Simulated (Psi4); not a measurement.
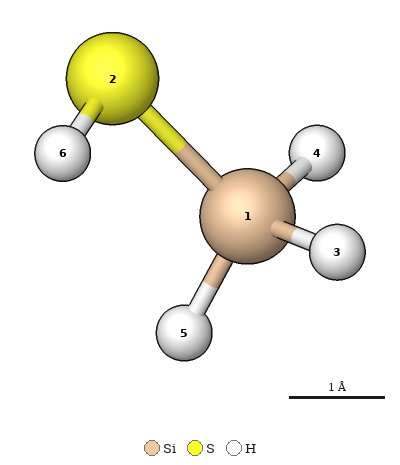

Figure 1. The structure as given in the input (ball-and-stick view, seen at a tilt; atoms are numbered from 1 in the order of the input). Bond lengths as drawn: H–S 1.34 Å, H–Si 1.48 Å and S–Si 2.14 Å.

## Run report: SiH4S, polarizability calculation

The run: polarizability calculation of SiH4S, SMILES [SiH3]S. Method and program: B3LYP/cc-pVQZ, RKS (Psi4 1.11).

The geometry comes from this level: PBE0-D4/def2-TZVP.

**Input file (calc.inp)**
```
memory 1600 mb

molecule m {
  Si    -0.169800    -0.263400    -0.436000
  S      0.907300    -0.012600     1.392800
  H     -1.629800    -0.074300    -0.241600
  H      0.108600    -1.658300    -0.852500
  H      0.299800     0.681200    -1.481100
  H      0.526100     1.263300     1.572300
  symmetry c1
}

set basis cc-pVQZ
set puream true
set scf_type df
set dft_radial_points 99
set dft_spherical_points 590

properties('b3lyp', properties=['dipole_polarizabilities'])
```

Hardware: 1 thread of Intel Xeon (Sapphire Rapids), 16 GiB of memory available, shared host.

Run as:
```bash
psi4 -n 1 calc.inp calc.out
```

**The program's output**
```
Psi4 1.11 release

   => Loading Basis Set <=

    Name: CC-PVQZ
    Role: ORBITAL
    Keyword: BASIS

         ---------------------------------------------------------
                                   SCF
                              RKS Reference
                        1 Threads,   1525 MiB Core
         ---------------------------------------------------------

  ==> Geometry <==

    Molecular point group: c1
    Full point group: C1

    Geometry (in Angstrom), charge = 0, multiplicity = 1:

       Center              X                  Y                   Z               Mass
    ------------   -----------------  -----------------  -----------------  -----------------
         SI          -0.537992054462    -0.145263438010    -0.925557162067    27.976926534650
         S            0.539107945538     0.105536561990     0.903242837933    31.972071174400
         H           -1.997992054462     0.043836561990    -0.731157162067     1.007825032230
         H           -0.259592054462    -1.540163438010    -1.342057162067     1.007825032230
         H           -0.068392054462     0.799336561990    -1.970657162067     1.007825032230
         H            0.157907945538     1.381436561990     1.082742837933     1.007825032230

  Running in c1 symmetry.

  Rotational constants: A =      2.20016  B =      0.21021  C =      0.20563 [cm^-1]
  Rotational constants: A =  65959.09069  B =   6302.00062  C =   6164.71393 [MHz]
  Nuclear repulsion =   89.238634659737230

  Charge       = 0
  Multiplicity = 1
  Electrons    = 34
  Nalpha       = 17
  Nbeta        = 17

  ==> Algorithm <==

  SCF Algorithm Type is DF.
  DIIS enabled.
  MOM disabled.
  Fractional occupation disabled.
  Guess Type is SAD.
  Energy threshold   = 1.00e-06
  Density threshold  = 1.00e-06
  Integral threshold = 1.00e-12

  ==> Primary Basis <==

  Basis Set: CC-PVQZ
    Blend: CC-PVQZ
    Number of shells: 74
    Number of basis functions: 238
    Number of Cartesian functions: 288
    Spherical Harmonics?: true
    Max angular momentum: 4

  ==> DFT Potential <==

   => LibXC <=

    Version 7.1.2

   => Composite Functional: B3LYP <=

    B3LYP Hyb-GGA Exchange-Correlation Functional

    Deriv               =              1
    GGA                 =           TRUE
    Meta                =          FALSE

    Exchange Hybrid     =           TRUE
    MP2 Hybrid          =          FALSE

   => Exchange Functionals <=

    0.0800   Slater exchange
    0.7200         Becke 88

   => Exact (HF) Exchange <=

    0.2000               HF

   => Correlation Functionals <=

    0.1900   Vosko, Wilk & Nusair (VWN5_RPA)
    0.8100   Lee, Yang & Parr

   => LibXC Density Thresholds  <==

    XC_HYB_GGA_XC_B3LYP:  1.00E-15

   => Molecular Quadrature <=

    Radial Scheme          =       TREUTLER
    Pruning Scheme         =           NONE
    Nuclear Scheme         =       TREUTLER

    Blocking Scheme        =         OCTREE
    BS radius alpha        =              1
    Pruning alpha          =              1
    Radial Points          =             99
    Spherical Points       =            590
    Total Points           =         335480
    Total Blocks           =           2486
    Max Points             =            256
    Max Functions          =            236
    Weights Tolerance      =       1.00E-15

   => Loading Basis Set <=

    Name: (CC-PVQZ AUX)
    Role: JKFIT
    Keyword: DF_BASIS_SCF

  ==> Integral Setup <==

  DFHelper Memory: AOs need 0.223 GiB; user supplied 0.223 GiB.
  SCF_SUBTYPE=INCORE selected. In-core MEM_DF algorithm will be used.
  Using in-core AOs.

  ==> MemDFJK: Density-Fitted J/K Matrices <==

    J tasked:                   Yes
    K tasked:                   Yes
    wK tasked:                   No
    Memory [MiB]:               227
    Algorithm:                 Core
    Schwarz Cutoff:           1E-12
    Mask sparsity (%):       2.1926
    Fitting Condition:        1E-10

   => Auxiliary Basis Set <=

  Basis Set: (CC-PVQZ AUX)
    Blend: CC-PVQZ-JKFIT
    Number of shells: 132
    Number of basis functions: 500
    Number of Cartesian functions: 646
    Spherical Harmonics?: true
    Max angular momentum: 5

  Cached 50.0% of DFT collocation blocks in 0.891 [GiB].

  Minimum eigenvalue in the overlap matrix is 1.3945747022E-04.
  Reciprocal condition number of the overlap matrix is 2.0633936971E-05.
    Using symmetric orthogonalization.

  ==> Pre-Iterations <==

  SCF Guess: Superposition of Atomic Densities via on-the-fly atomic UHF (no occupation information).

   -------------------------
    Irrep   Nso     Nmo
   -------------------------
     A        238     238
   -------------------------
    Total     238     238
   -------------------------

  ==> Iterations <==

                           Total Energy        Delta E     RMS |[F,P]|

   @DF-RKS iter SAD:  -689.85841312817445   -6.89858e+02   0.00000e+00
   @DF-RKS iter   1:  -690.10834718360070   -2.49934e-01   1.72359e-03 ADIIS/DIIS
   @DF-RKS iter   2:  -690.12892482249754   -2.05776e-02   1.42736e-03 ADIIS/DIIS
   @DF-RKS iter   3:  -690.18733481557331   -5.84100e-02   1.95485e-04 ADIIS/DIIS
   @DF-RKS iter   4:  -690.18868839776098   -1.35358e-03   3.82574e-05 DIIS
   @DF-RKS iter   5:  -690.18873446545274   -4.60677e-05   1.25438e-05 DIIS
   @DF-RKS iter   6:  -690.18873988175380   -5.41630e-06   2.14014e-06 DIIS
   @DF-RKS iter   7:  -690.18874002882967   -1.47076e-07   6.86376e-07 DIIS
  Energy and wave function converged.

  ==> Post-Iterations <==

   Electrons on quadrature grid:
      Ntotal   =   33.9999994197 ; deviation = -5.803e-07

    Orbital Energies [Eh]
    ---------------------

    Doubly Occupied:

       1A    -88.895710     2A    -66.164476     3A     -7.945940
       4A     -5.910111     5A     -5.907225     6A     -5.902844
       7A     -5.305333     8A     -3.665700     9A     -3.663858
      10A     -3.663648    11A     -0.741017    12A     -0.541843
      13A     -0.423675    14A     -0.368864    15A     -0.359182
      16A     -0.335822    17A     -0.267930

    Virtual:

      18A     -0.012769    19A      0.001475    20A      0.028823
      21A      0.037208    22A      0.046870    23A      0.095225
      24A      0.098310    25A      0.098541    26A      0.125082
      27A      0.144466    28A      0.152485    29A      0.165483
      30A      0.186109    31A      0.207330    32A      0.242145
      33A      0.245831    34A      0.271347    35A      0.271956
      36A      0.293554    37A      0.352330    38A      0.388155
      39A      0.392415    40A      0.408074    41A      0.451020
      42A      0.467386    43A      0.492145    44A      0.497243
      45A      0.526903    46A      0.573395    47A      0.586420
      48A      0.612932    49A      0.625080    50A      0.648033
      51A      0.649397    52A      0.663393    53A      0.675719
      54A      0.712882    55A      0.765302    56A      0.777512
      57A      0.793251    58A      0.807356    59A      0.849862
      60A      0.852089    61A      0.857952    62A      0.894513
      63A      0.908467    64A      0.913959    65A      0.960986
      66A      0.968853    67A      0.989831    68A      1.022986
      69A      1.055886    70A      1.075549    71A      1.086314
      72A      1.096633    73A      1.156177    74A      1.177300
      75A      1.194826    76A      1.219959    77A      1.246949
      78A      1.251936    79A      1.289404    80A      1.306463
      81A      1.311932    82A      1.358292    83A      1.400194
      84A      1.482489    85A      1.499906    86A      1.542798
      87A      1.604282    88A      1.661183    89A      1.671650
      90A      1.712524    91A      1.748878    92A      1.799017
      93A      1.808035    94A      1.893843    95A      1.925059
      96A      1.939030    97A      1.976278    98A      2.000592
      99A      2.002434   100A      2.027396   101A      2.079866
     102A      2.092618   103A      2.112020   104A      2.154227
     105A      2.156170   106A      2.199829   107A      2.207449
     108A      2.230882   109A      2.235337   110A      2.273544
     111A      2.281574   112A      2.282327   113A      2.306108
     114A      2.327034   115A      2.341421   116A      2.375446
     117A      2.389518   118A      2.406627   119A      2.414024
     120A      2.471388   121A      2.513132   122A      2.529567
     123A      2.600591   124A      2.612341   125A      2.640791
     126A      2.655916   127A      2.665823   128A      2.704532
     129A      2.730838   130A      2.766292   131A      2.798064
     132A      2.851736   133A      2.859302   134A      2.866285
     135A      2.978091   136A      3.028210   137A      3.066828
     138A      3.072725   139A      3.101582   140A      3.108811
     141A      3.147195   142A      3.176076   143A      3.205276
     144A      3.221488   145A      3.251637   146A      3.287772
     147A      3.302913   148A      3.316152   149A      3.336914
     150A      3.362445   151A      3.419673   152A      3.429922
     153A      3.481227   154A      3.527941   155A      3.543381
     156A      3.555584   157A      3.585578   158A      3.599013
     159A      3.603961   160A      3.778605   161A      3.855483
     162A      3.883167   163A      4.051273   164A      4.085461
     165A      4.178855   166A      4.222569   167A      5.279858
     168A      5.708358   169A      5.759096   170A      5.800714
     171A      5.800876   172A      5.807329   173A      5.818419
     174A      5.828043   175A      5.834982   176A      5.856953
     177A      5.920442   178A      6.042049   179A      6.054114
     180A      6.065901   181A      6.144367   182A      6.161045
     183A      6.175381   184A      6.238438   185A      6.281747
     186A      6.288028   187A      6.348434   188A      6.353793
     189A      6.391252   190A      6.474850   191A      6.480391
     192A      6.565461   193A      6.572801   194A      6.665575
     195A      6.714501   196A      6.852416   197A      6.978914
     198A      7.196496   199A      7.210153   200A      7.273770
     201A      7.523196   202A      7.602537   203A      7.606860
     204A      7.625287   205A      7.791937   206A      7.796938
     207A      7.846354   208A      7.921824   209A      7.940616
     210A      7.947562   211A      7.960631   212A      7.982643
     213A      7.998445   214A      8.038171   215A      8.068444
     216A      8.083071   217A      8.094396   218A      8.124782
     219A      8.127822   220A      8.153365   221A      8.335641
     222A      8.489076   223A      8.580391   224A      8.590873
     225A      8.595876   226A      8.625160   227A      8.720548
     228A      8.735128   229A      8.740324   230A      8.959505
     231A      8.970828   232A      9.005488   233A      9.088639
     234A      9.997963   235A     10.032989   236A     10.245483
     237A     12.668718   238A     18.944010

    Final Occupation by Irrep:
              A
    DOCC [    17 ]
    NA   [    17 ]
    NB   [    17 ]

  @DF-RKS Final Energy:  -690.18874002882967

   => Energetics <=

    Nuclear Repulsion Energy =             89.2386346597372295
    One-Electron Energy =               -1131.1364680855497227
    Two-Electron Energy =                 390.4653102455084195
    DFT Exchange-Correlation Energy =     -38.7562168485256322
    Empirical Dispersion Energy =           0.0000000000000000
    VV10 Nonlocal Energy =                  0.0000000000000000
    Total Energy =                       -690.1887400288296703

Computation Completed

Properties will be evaluated at   0.000000,   0.000000,   0.000000 [a0]

Properties computed using the B3LYP density matrix

 Multipole Moments:

 ------------------------------------------------------------------------------------
     Multipole            Electronic (a.u.)      Nuclear  (a.u.)        Total (a.u.)
 ------------------------------------------------------------------------------------

 L = 1.  Multiply by 2.5417464519 to convert [e a0] to [Debye]
 Dipole X            :          1.8028369           -2.0300002           -0.2271633
 Dipole Y            :         -0.3914380            0.6412655            0.2498275
 Dipole Z            :          2.5699854           -2.7723104           -0.2023251
 Magnitude           :                                                    0.3936399

 ------------------------------------------------------------------------------------

         ---------------------------------------------------------
                       CPSCF Linear Response Solver
         ---------------------------------------------------------

   ==> Requested Responses <==

    Dipole polarizabilities

   ==> Coupled-Perturbed RKS Solver <==

    Maxiter             =         100
    Convergence         =   1.000E-06
    Number of equations =           3
   -----------------------------------------------------
     Iter   Residual RMS      Max RMS  Remain  Time [s]
   -----------------------------------------------------
    Guess      2.741e+00    2.827e+00       3         8
        1      8.785e-01    9.655e-01       3        17
        2      2.402e-01    2.665e-01       3        25
        3      6.656e-02    7.115e-02       3        35
        4      1.598e-02    1.852e-02       3        43
        5      2.659e-03    2.973e-03       3        52
        6      7.259e-04    7.751e-04       3        60
        7      1.252e-04    1.499e-04       3        69
        8      2.390e-05    2.625e-05       3        80
        9      5.683e-06    6.339e-06       3        90
       10      1.482e-06    1.649e-06       3       100
       11      2.149e-07    2.364e-07       0       109
   -----------------------------------------------------

    Solver has converged.

   ==> Response Properties <==

    => Dipole polarizabilities <=

              X          Y          Z
    ----- ---------- ---------- ----------
      X     47.12051    0.77243    6.65728
      Y      0.77243   44.97148    2.30881
      Z      6.65728    2.30881   54.90316

	total time  =        135 seconds =       2.25 minutes

    Psi4 run time: 0:02:15.46
```

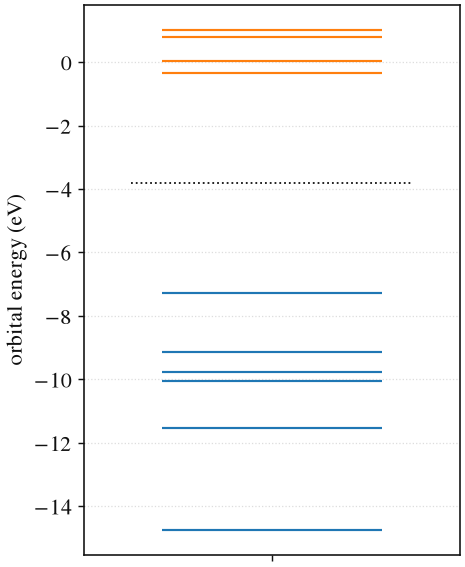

Figure 2. Orbital energies near the frontier; the dotted line parts filled from empty levels, and levels within 0.02 eV of each other stand side by side. Highest filled −7.29 eV, lowest empty −0.35 eV, 6.94 eV apart.

**Results in brief**

| quantity | value |
| --- | --- |
| outcome | converged |
| total energy | −690.188740 hartree |
| basis functions | 238 |
| HOMO | −7.29 eV |
| LUMO | −0.35 eV |
| dipole moment | 1.00 D |
| wall time | 2.3 min |
| peak memory | 1.5 GiB |
